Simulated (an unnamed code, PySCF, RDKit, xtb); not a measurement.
# Which structure has the formula BSiCCl?

Only the formula BSiCCl is given. Aim: find the structure of lowest free energy at 298.15 K, then its properties.

The funnel: GFN2-xTB relaxations, single points with a density functional, relaxations at PBE-D3(BJ)/def2-SVP, harmonic vibrations, and a last energy at a higher level. All values are calculated.

7 further runs of the same task are left out: 7 set aside as unsound or not needed.

### Step 1. Possible bonding patterns

All bonding patterns within simple valence rules are listed by program: one Lewis structure each, at most two rings and one unusual centre or charged pair. O–O, O–halogen and N–halogen bonds and N–N–N chains are not drawn. That gives 7 candidates, of which 1 could not be built in three dimensions.

| label | SMILES | spin |
| --- | --- | --- |
| c097 | [Si]=C=BCl | singlet |
| c305 | B#C[Si]Cl | singlet |
| c330 | [Si]=C=BCl | triplet |
| c399 | B#C[Si]Cl | triplet |
| c417 | [C+]#[Si-]=BCl | singlet |
| c784 | [B+]=[Si-]#CCl | singlet |

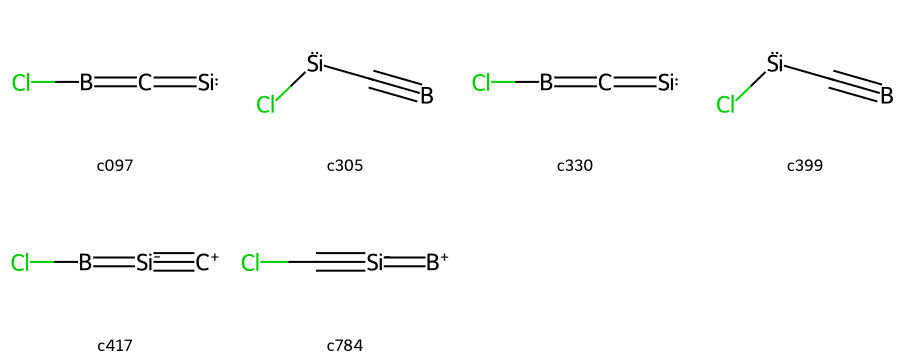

Structural formulas of the candidates.

Candidates are built by distance geometry, with a force field where one applies, in up to four conformers (letters a to d). 16 starts with atoms placed at random are added, to find patterns that the rules miss.

### Step 2. Cheap relaxation of all starts

All 24 starts are relaxed the same way. One of them, c399a (enumerated, embedded by distance geometry and UFF), in full:

Contents of start.xyz:

```xyz
4
c399a
C      0.468140    -0.928405     0.438075
B      0.294921    -0.439812     1.569323
Cl     2.279600    -2.816374    -1.378159
Si     0.667805    -1.550816    -1.276195
```

Launch:

```console
$ xtb start.xyz --gfn 2 --opt --uhf 2
```

Standard output, shortened:

```text
* xtb version 6.7.1
[...]
          :  # basis functions                  28          :
[...]
          :  # electrons                        18          :
[...]
          :  Hamiltonian                  GFN2-xTB          :
[...]
          :  net charge                          0          :
          :  unpaired electrons                  2          :
[...]
   *** convergence criteria satisfied after 21 iterations ***
[...]
   *** GEOMETRY OPTIMIZATION CONVERGED AFTER 12 ITERATIONS ***
[...]
   *** convergence criteria satisfied after 3 iterations ***
[...]
         ::                     SUMMARY                     ::
         :::::::::::::::::::::::::::::::::::::::::::::::::::::
         :: total energy              -9.449604606986 Eh    ::
         :: gradient norm              0.000120584201 Eh/a0 ::
         :: HOMO-LUMO gap              1.165664409276 eV    ::
         ::.................................................::
         :: SCC energy                -9.539794564550 Eh    ::
         :: -> isotropic ES            0.024248723107 Eh    ::
         :: -> anisotropic ES         -0.005175998454 Eh    ::
         :: -> anisotropic XC         -0.014465278234 Eh    ::
         :: -> dispersion             -0.003144463844 Eh    ::
         :: repulsion energy           0.090189957564 Eh    ::
         :: add. restraining           0.000000000000 Eh    ::
         :: total charge               0.000000000009 e     ::
         :::::::::::::::::::::::::::::::::::::::::::::::::::::
[...]
        10        1.0000           -0.2865031              -7.7961 (HOMO)
        11                         -0.2436657              -6.6305 (LUMO)
[...]
     #   Z          covCN         q      C6AA      α(0)
     1   6 C        1.793    -0.263    39.178    10.116
     2   5 B        0.909     0.124    60.650    16.383
     3  17 Cl       0.803    -0.272   107.706    15.876
     4  14 Si       1.690     0.411   184.327    28.863
[...]
     #   Z sym  total        # sym  WBO       # sym  WBO       # sym  WBO
 ---------------------------------------------------------------------------
     1   6 C    3.828 --     2 B    2.122     4 Si   1.612
     2   5 B    2.525 --     1 C    2.122     4 Si   0.368
     3  17 Cl   1.174 --     4 Si   1.046
     4  14 Si   3.025 --     1 C    1.612     3 Cl   1.046     2 B    0.368
 ---------------------------------------------------------------------------
[...]
molecular dipole:
                 x           y           z       tot (Debye)
 q only:       -0.675       0.802       0.082
   full:        0.048      -0.145      -0.309       0.876
molecular quadrupole (traceless):
[...]
          | TOTAL ENERGY               -9.449604606986 Eh   |
          | GRADIENT NORM               0.000120584201 Eh/α |
          | HOMO-LUMO GAP               1.165664409276 eV   |
           -------------------------------------------------
[...]
```

### Step 3. The minima found

24 of the 24 relaxations converged; 15 ended on a minimum already found. 9 distinct structures remain:

| label | start | SMILES after | spin | energy (kcal/mol) |
| --- | --- | --- | --- | --- |
| c277 | random and drawn | [Si]=C=BCl | singlet | 0.0 |
| c978 | random | [Si][B][C][Cl] ‡ | singlet | 40.3 |
| c502 | random and drawn | B#C[Si]Cl | singlet | 52.9 |
| c330b | drawn | [Si]=C=BCl | triplet | 61.3 |
| c399a | drawn | B#C[Si]Cl | triplet | 72.7 |
| c597 | random | [Cl][Si]1[B][C]1 ‡ | singlet | 75.6 |
| c417a | drawn | [C][Si][B][Cl] ‡ | singlet | 83.8 |
| c189 | random | [Si][B]1[C][Cl]1 ‡ | singlet | 92.2 |
| c784a | drawn | [B][Si][C][Cl] ‡ | singlet | 117.0 |

‡ marks the bonded skeleton alone, with all bonds drawn single: no Lewis structure was assigned that passes a check against the bond lengths.

GFN2-xTB has no spin polarisation, so it can't rank spin states and is rough for open shells.

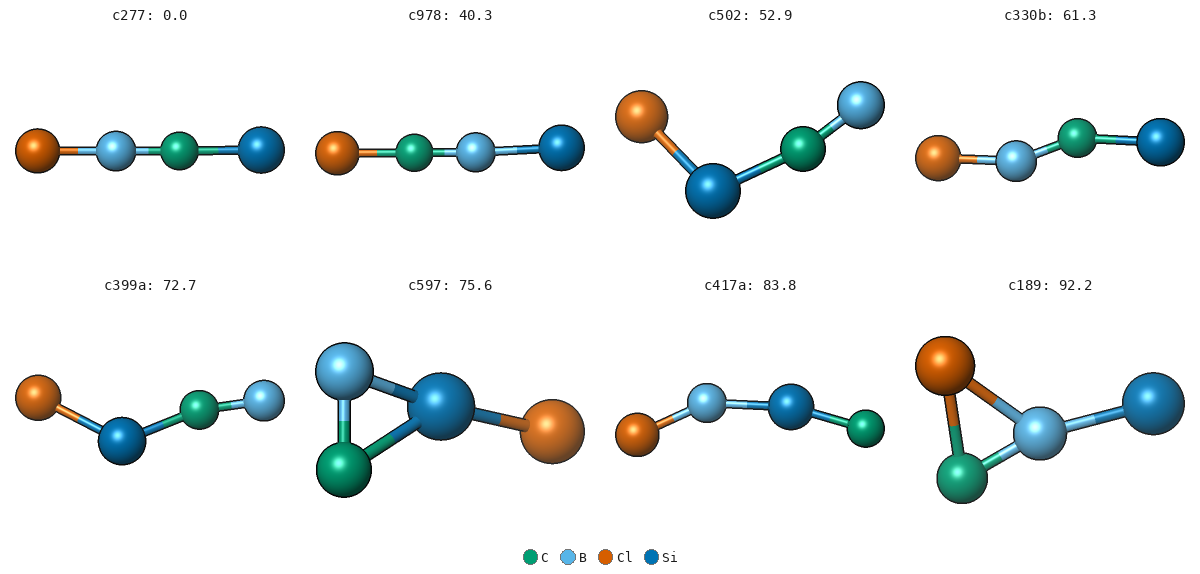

The 8 lowest minima that did not fall apart, with their GFN2-xTB energies in kcal/mol.

### Step 4. Single points on the low minima

A choice of the minima (the low ones first, few conformers of a pattern, up to a cap) and the lowest that fell apart get a single point at r2SCAN-D4/def2-SVP on the tight-binding geometry, and one at HF/STO-3G for comparison. The lowest singlets are also tried as triplets at the same geometry (label ending in t). The first, c277:

Contents of input.yaml:

```yaml
basis:
  gaussian:
    orbitals: def2-SVP
crystal:
  periodic: [false, false, false]
  atoms:
    - {symbol: C, position_ang: [-0.037717, -0.149211, -0.643419]}
    - {symbol: B, position_ang: [-0.061294, 0.824945, 0.301306]}
    - {symbol: Cl, position_ang: [-0.084563, 2.028221, 1.465077]}
    - {symbol: Si, position_ang: [0.011014, -1.400504, -1.863114]}
hamiltonian:
  xc: {name: r2SCAN}
  dispersion: d4
scf:
  lower_state_search: off
output: {orbitals: {seedname: orbitals}}
```

Launch:

```console
$ dft run input.yaml --threads 1 --pin off --max-ram 2610MiB --events-out events.jsonl --progress --plain --runs-dir runs
```

Standard output, shortened:

```text
Warning: RAYON_NUM_THREADS=1 ignored (pool sized by the plan → 1); use --threads N
Functional definition: r2SCAN
  name "r2SCAN"
[...]
703 factors; their error is unknown
[...]
mean field -22101.42018176 eV, -812.2122107991 hartree, gradient 6.7e-6 eV, S^2 0.000000; 0 other end points of the search recorded, 0 dependent functions left out
reference -22101.42018957 eV, -812.2122110862 hartree; 21, 21 occupied and 43, 43 virtual orbitals, 703 factors
Total energy: -22101.44758976 eV, -812.2132180245 hartree
Checks for a lower state left out: stability, starts, cluster_reference, orbital_swaps, neighbouring_geometries, increment
```

Wall time 2.2 s (1 thread of Intel Xeon at 2.50GHz (Skylake/Cascade Lake), shared host).

Relative energies in kcal/mol, each column from its lowest structure that stays in one piece:

| label | SMILES | spin | GFN2-xTB | HF/STO-3G | r2SCAN-D4/def2-SVP |
| --- | --- | --- | --- | --- | --- |
| c277 | [Si]=C=BCl | singlet | 0.0 | 0.0 | 0.0 |
| c330b | [Si]=C=BCl | triplet | 61.3 | 36.3 | 57.4 |
| c978 | [Si][B][C][Cl] ‡ | singlet | 40.3 | 72.0 | 68.0 |
| c502t | B#C[Si]Cl | triplet | – | – | 73.9 |
| c502 | B#C[Si]Cl | singlet | 52.9 | 104.0 | 93.8 |
| c978t | [Si][B][C][Cl] ‡ | triplet | – | – | 96.3 |

‡ marks the bonded skeleton alone, with all bonds drawn single: no Lewis structure was assigned that passes a check against the bond lengths.

### Step 5. Relaxing the best candidates

3 candidates are relaxed at PBE-D3(BJ)/def2-SVP (chosen among the lowest in one piece, with other spins of them); 1 did not finish. The first, c277:

Contents of input.yaml:

```yaml
basis:
  gaussian: {orbitals: def2-SVP}
crystal:
  periodic: [false, false, false]
  atoms:
    - symbol: C
      position_ang: [-0.037717, -0.149211, -0.643419]
    - symbol: B
      position_ang: [-0.061294, 0.824945, 0.301306]
    - symbol: Cl
      position_ang: [-0.084563, 2.028221, 1.465077]
    - symbol: Si
      position_ang: [0.011014, -1.400504, -1.863114]
hamiltonian: {xc: pbe, dispersion: d3bj}
scf: {lower_state_search: "off"}
relax: {f_tol: 0.003}
```

Launch:

```console
$ dft run input.yaml --threads 1 --pin off --max-ram 2610MiB --events-out events.jsonl --progress --plain --runs-dir runs
```

Standard output, shortened:

```text
Warning: RAYON_NUM_THREADS=1 ignored (pool sized by the plan → 1); use --threads N
[...]
Functional definition: PBE
  name "PBE"
[...]
703 factors; their error is unknown
[...]
mean field -22092.62382771 eV, -811.8889507501 hartree, gradient 1.7e-6 eV, S^2 0.000000; 0 other end points of the search recorded, 0 dependent functions left out
[...]
reference -22092.62385739 eV, -811.8889518410 hartree; 21, 21 occupied and 43, 43 virtual orbitals, 703 factors
relax step   1: F+E_penalty+E_count = -22092.73376016 eV  Δ(F+E_penalty+E_count) = +0.000e0 eV  max|allowed force component| = 2.236e0 eV/Å  Δτ_max = 0.0000 Å  (17 SCF iters, accepted)
[...]
relax step   4: F+E_penalty+E_count = -22092.80129666 eV  Δ(F+E_penalty+E_count) = -9.818e-5 eV  max|allowed force component| = 1.174e-2 eV/Å  Δτ_max = 0.0017 Å  (15 SCF iters, accepted)
[...]
relax step   5: F+E_penalty+E_count = -22092.80132001 eV  Δ(F+E_penalty+E_count) = -2.335e-5 eV  max|allowed force component| = 4.588e-4 eV/Å  Δτ_max = 0.0050 Å  (20 SCF iters, accepted)
Total energy: -22092.80134978 eV, -811.8954745659 hartree
Atom 0 at    -0.030356    -0.170299    -0.666273 Å, force     0.000459     0.000096    -0.000123 eV/Å
Atom 1 at    -0.057269     0.823709     0.298312 Å, force     0.000239     0.000091     0.000066 eV/Å
Atom 2 at    -0.089763     2.038653     1.477181 Å, force    -0.000322     0.000053     0.000143 eV/Å
Atom 3 at     0.004829    -1.388611    -1.849370 Å, force    -0.000376    -0.000240    -0.000086 eV/Å
Dipole moment:    -0.003914     0.153162     0.148539 e Å
Checks for a lower state left out: stability, starts, cluster_reference, orbital_swaps, neighbouring_geometries, increment
```

Wall time 9 s (1 thread of Intel Xeon at 2.50GHz (Skylake/Cascade Lake), shared host).

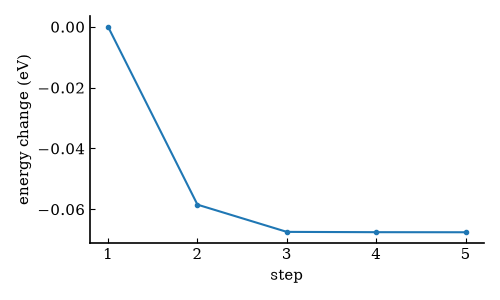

Energy along the run, all evaluated steps.

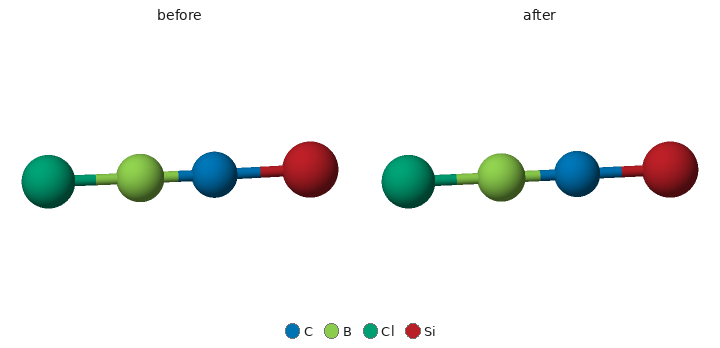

Before and after, at one scale.

After the run. Bond lengths: C1–B2 1.385 Å, B2–Cl3 1.693 Å, C1–Si4 1.699 Å. Angles: C1–B2–Cl3 180.0°, B2–C1–Si4 179.9°.

### Step 6. Ranking at PBE-D3(BJ)/def2-SVP

| label | spin | r2SCAN-D4/def2-SVP (kcal/mol) | PBE-D3(BJ)/def2-SVP, relaxed (kcal/mol) | time |
| --- | --- | --- | --- | --- |
| c277 | singlet | 0.0 | 0.0 | 9 s |
| c978 | singlet | 68.0 | 62.5 | 15 s |

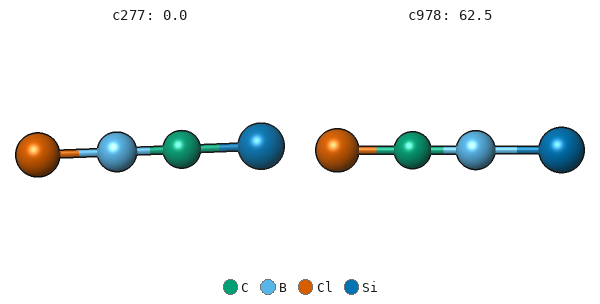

The relaxed structures, with energies at PBE-D3(BJ)/def2-SVP in kcal/mol.

### Step 7. Are they minima? Harmonic frequencies

The lowest few in one piece go on as finalists. Harmonic vibrations at PBE-D3(BJ)/def2-SVP test each finalist and give the zero-point energy and the thermal terms. The first, c277:

Contents of input.yaml:

```yaml
crystal:
  periodic: [false, false, false]
  atoms:
    - {symbol: C, position_ang: [0.000000, 0.000000, -0.691323]}
    - {symbol: B, position_ang: [0.000000, 0.000000, 0.694029]}
    - {symbol: Cl, position_ang: [0.000000, 0.000000, 2.387215]}
    - {symbol: Si, position_ang: [0.000000, 0.000000, -2.389921]}
basis:
  gaussian: {orbitals: def2-SVP}
hamiltonian: {xc: {name: PBE}, dispersion: d3bj}
scf: {lower_state_search: "off"}
phonons: {}
```

Launch:

```console
$ dft run input.yaml --threads 1 --pin off --max-ram 2610MiB --events-out events.jsonl --progress --plain --runs-dir runs
```

Standard output, shortened:

```text
Warning: RAYON_NUM_THREADS=1 ignored (pool sized by the plan → 1); use --threads N
[... 2 set-up lines as earlier in the session ...]
[...]
703 factors; their error is unknown
[...]
mean field -22092.69153232 eV, -811.8914388487 hartree, gradient 1.3e-6 eV, S^2 0.000000; 0 other end points of the search recorded, 0 dependent functions left out
[...]
reference -22092.69156210 eV, -811.8914399429 hartree; 21, 21 occupied and 43, 43 virtual orbitals, 703 factors
[...]
703 factors; their error is unknown
mean field -22092.69152609 eV, -811.8914386195 hartree, gradient 2.4e-6 eV, S^2 0.000000; 0 other end points of the search recorded, 0 dependent functions left out
[...]
reference -22092.69155586 eV, -811.8914397137 hartree; 21, 21 occupied and 43, 43 virtual orbitals, 703 factors
[...]
703 factors; their error is unknown
[...]
703 factors; their error is unknown
mean field -22092.69146418 eV, -811.8914363443 hartree, gradient 9.0e-7 eV, S^2 0.000000; 0 other end points of the search recorded, 0 dependent functions left out
[...]
reference -22092.69149395 eV, -811.8914374386 hartree; 21, 21 occupied and 43, 43 virtual orbitals, 703 factors
Total energy: -22092.80135030 eV, -811.8954745849 hartree
Atom 0 at     0.000000     0.000000    -0.691323 Å, force    -0.000000    -0.000000     0.000025 eV/Å
Atom 1 at     0.000000     0.000000     0.694029 Å, force     0.000000     0.000000     0.000156 eV/Å
Atom 2 at     0.000000     0.000000     2.387215 Å, force    -0.000000     0.000000     0.000116 eV/Å
Atom 3 at     0.000000     0.000000    -2.389921 Å, force     0.000000    -0.000000    -0.000297 eV/Å
Dipole moment:    -0.000000    -0.000000     0.213396 e Å
Vibrations: 93.56 93.56 382.90 382.90 453.52 1034.09 1785.31 cm⁻¹, zero-point energy 0.261969 eV
Checks for a lower state left out: stability, starts, cluster_reference, orbital_swaps, neighbouring_geometries, increment
```

Wall time 34 s (1 thread of Intel Xeon at 2.50GHz (Skylake/Cascade Lake), shared host).

### Step 8. Thermal terms of the finalists

At 298.15 K and 1 atm, ideal gas, rigid rotor and harmonic oscillator:

| label | SMILES | spin | point group | lowest mode (cm⁻¹) | zero-point (kcal/mol) | G − E (kcal/mol) |
| --- | --- | --- | --- | --- | --- | --- |
| c277 | [Si]=C=BCl | singlet | C∞v | 94 | 6.0 | -10.7 |
| c978 | [Si][B][C][Cl] ‡ | singlet | C∞v | 48 | 5.6 | -11.8 |

‡ marks the bonded skeleton alone, with all bonds drawn single: no Lewis structure was assigned that passes a check against the bond lengths.

### Step 9. Last filter: a higher level

Each finalist gets a single point at CCSD(T)/def2-TZVPP.

c277, CCSD(T)/def2-TZVPP:

input.yaml: that of step 7 with these lines changed.

```diff
@@ -8,5 +8,6 @@
 basis:
-  gaussian: {orbitals: def2-SVP}
-hamiltonian: {xc: {name: PBE}, dispersion: d3bj}
-scf: {lower_state_search: "off"}
-phonons: {}
+  gaussian:
+    orbitals: def2-TZVPP
+correlation:
+  method: ccsd_t
+  frozen_orbitals: {Cl: 5, Si: 5, B: 1, C: 1}
```

Launch:

```console
$ dft run input.yaml --threads 1 --pin off --max-ram 2610MiB --events-out events.jsonl --progress --plain --runs-dir runs
```

Standard output, shortened:

```text
Warning: RAYON_NUM_THREADS=1 ignored (pool sized by the plan → 1); use --threads N
Functional definition: HF
  name "HF"
[...]
895 factors; integrals over basis functions are off by at most 1.2e-3 eV
[...]
mean field -22067.56033237 eV, -810.9678842849 hartree, gradient 2.5e-6 eV, S^2 0.000000; 0 other end points of the search recorded, 0 dependent functions left out
12 core orbitals not correlated: weight in the atoms' cores, before any rotation towards them, 1.000 or more for the frozen orbitals, at most 0.000 for the correlated occupied ones
reference -22067.56033237 eV, -810.9678842849 hartree; 9, 9 occupied and 125, 125 virtual orbitals, 895 factors
second order -14.12747012 eV of doubles, -0.00000000 eV of singles
cycle   1  -14.20958658 eV  change   -8.2e-2 eV  update   1.2e-1
[...]
cycle  10  -14.76544767 eV  change    1.1e-5 eV  update   1.6e-5
perturbative correction -0.94983703 eV, -0.0349058669 hartree
Total energy: -22083.27561707 eV, -811.5454103453 hartree
```

It took 17 s on 1 thread of Intel Xeon at 2.50GHz (Skylake/Cascade Lake), shared host; peak memory 0.54 GiB.

### Step 10. c978 at CCSD(T)/def2-TZVPP

Contents of input.yaml:

```yaml
crystal:
  periodic: [false, false, false]
  atoms:
    - {symbol: C, position_ang: [0.000000, 0.000000, -0.743350]}
    - {symbol: B, position_ang: [0.000000, 0.000000, 0.627569]}
    - {symbol: Cl, position_ang: [0.000000, 0.000000, -2.374755]}
    - {symbol: Si, position_ang: [0.000000, 0.000000, 2.490535]}
basis:
  gaussian: {orbitals: def2-TZVPP}
correlation: {method: ccsd_t, frozen_orbitals: {Cl: 5, Si: 5, B: 1, C: 1}}
```

Launch:

```console
$ dft run input.yaml --threads 1 --pin off --max-ram 2610MiB --events-out events.jsonl --progress --plain --runs-dir runs
```

Standard output, shortened:

```text
Warning: RAYON_NUM_THREADS=1 ignored (pool sized by the plan → 1); use --threads N
[... 2 set-up lines as earlier in the session ...]
[...]
893 factors; integrals over basis functions are off by at most 1.3e-3 eV
[...]
mean field -22063.77756476 eV, -810.8288701394 hartree, gradient 3.1e-6 eV, S^2 0.000000; 4 other end points of the search recorded, 0 dependent functions left out; unrestricted orbitals would lower it
[...]
unrestricted determinant -22064.87806721 eV, -810.8693128584 hartree, S^2 1.3673
12 core orbitals not correlated: weight in the atoms' cores, before any rotation towards them, 1.000 or more for the frozen orbitals, at most 0.000 for the correlated occupied ones
reference -22063.77756476 eV, -810.8288701394 hartree; 9, 9 occupied and 125, 125 virtual orbitals, 893 factors
second order -15.17419081 eV of doubles, -0.00000000 eV of singles
cycle   1  -14.54202360 eV  change    6.3e-1 eV  update   2.1e-1
[...]
cycle  12  -15.48001489 eV  change   -2.0e-6 eV  update   8.6e-6
perturbative correction -1.19542076 eV, -0.0439309028 hartree
Total energy: -22080.45300042 eV, -811.4416810967 hartree
```

Wall time 1.9 min (1 thread of Intel Xeon at 2.50GHz (Skylake/Cascade Lake), shared host); peak memory 0.54 GiB.

For c978 the log finds that unrestricted Hartree-Fock orbitals lie lower, a sign to watch the closed-shell reference there.

### Step 11. Putting it together

Energies in kcal/mol from c277; G adds the thermal terms to the CCSD(T)/def2-TZVPP energy. The columns left of the relaxed level are at the tight-binding geometries.

| label | SMILES | spin | GFN2-xTB | HF/STO-3G | r2SCAN-D4/def2-SVP | PBE-D3(BJ)/def2-SVP | HF/def2-TZVPP | MP2/def2-TZVPP | CCSD(T)/def2-TZVPP | G | share at equilibrium | T1 |
| --- | --- | --- | --- | --- | --- | --- | --- | --- | --- | --- | --- | --- |
| c277 | [Si]=C=BCl | singlet | 0.0 | 0.0 | 0.0 | 0.0 | 0.0 | 0.0 | 0.0 | 0.0 | 100.0 % | 0.017 |
| c978 | [Si][B][C][Cl] ‡ | singlet | 40.3 | 72.0 | 68.0 | 62.5 | 87.2 | 63.1 | 65.1 | 63.9 | < 0.1 % | 0.027 |

‡ marks the bonded skeleton alone, with all bonds drawn single: no Lewis structure was assigned that passes a check against the bond lengths.

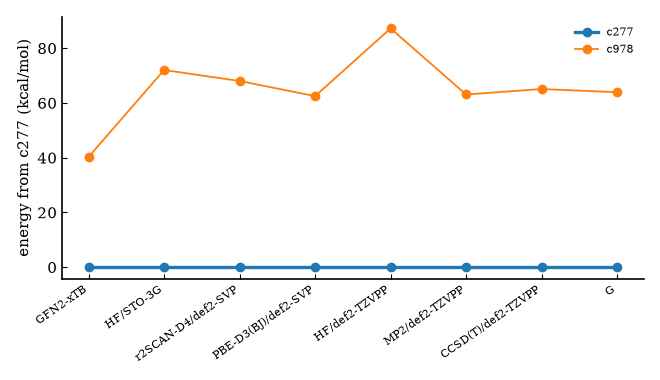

The finalists at each level, measured from c277.

Lowest found: c277, `[Si]=C=BCl`, a singlet of point group C∞v. Bond lengths: C1–B2 1.385 Å, B2–Cl3 1.693 Å, C1–Si4 1.699 Å. Angles: C1–B2–Cl3 180.0°, B2–C1–Si4 180.0°.

```xyz
4

C     0.0000    0.0000   -0.6913
B     0.0000    0.0000    0.6940
Cl    0.0000    0.0000    2.3872
Si    0.0000    0.0000   -2.3899
```

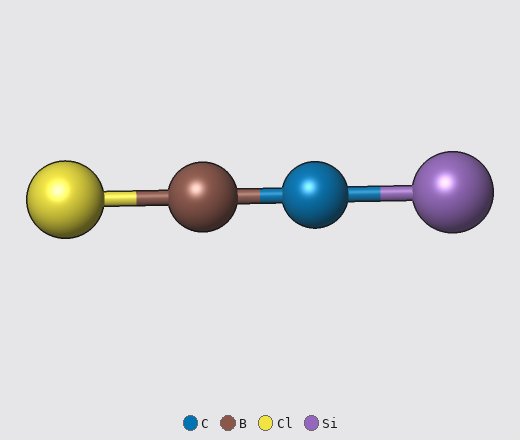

The lowest structure found, seen from a chosen angle (carbon blue, boron brown, chlorine yellow, silicon purple).

(Continued in part 2 of 2.)
